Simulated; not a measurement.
# Does the cooling rate matter for 46B₂O₃–32SiO₂–11MgO–11CaO (mol %) glass?

Five cells of 137 atoms were melted with Guillot and Sator's pair potential (2007) with the boron terms of Wang and co-workers (2018) and cooled. Neighbours are counted within 1.9 Å of B and 2.1 Å of Si in all cells; bars show the error that counting so few atoms brings.

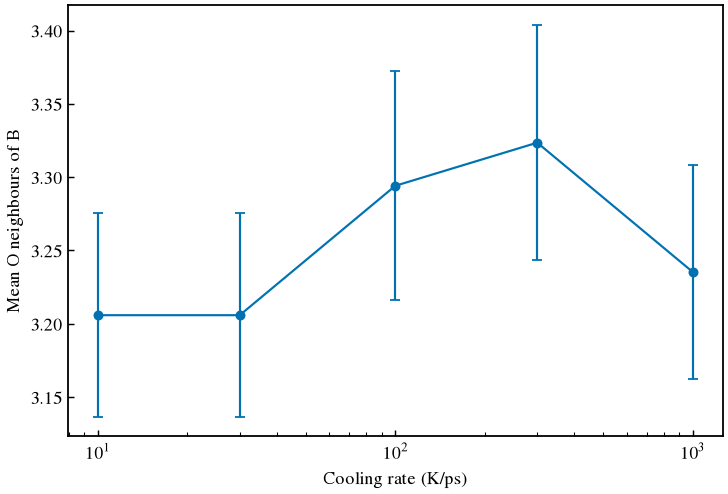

The mean number of O neighbours of a B atom stays between 3.21 and 3.32, with no trend beyond the scatter of cells this small. Every Si atom has four O neighbours in all of the cells.

Values given without a source come from calculations.

Measured cost of the runs behind these results (Ca4Mg4Si12B34O83, 137 atoms, k-mesh 1×1×1), on shared hosts:

| run | level | cutoff | hardware | runs | wall time |
| --- | --- | --- | --- | --- | --- |
| SCF | PBE | 420 eV | 4 threads of Arm Neoverse V2 | 2 | 18 to 19 s each |
| SCF and DOS | PBE | 420 eV | 4 threads of Arm Neoverse V2 | 1 | 39 s |
| SCF | PBE | 420 eV | 4 threads of Intel Xeon Platinum 8488C (Sapphire Rapids) | 1 | 17 s |
| SCF | r2SCAN | 500 eV | 4 threads of Intel Xeon Platinum 8488C (Sapphire Rapids) | 1 | 37 s |
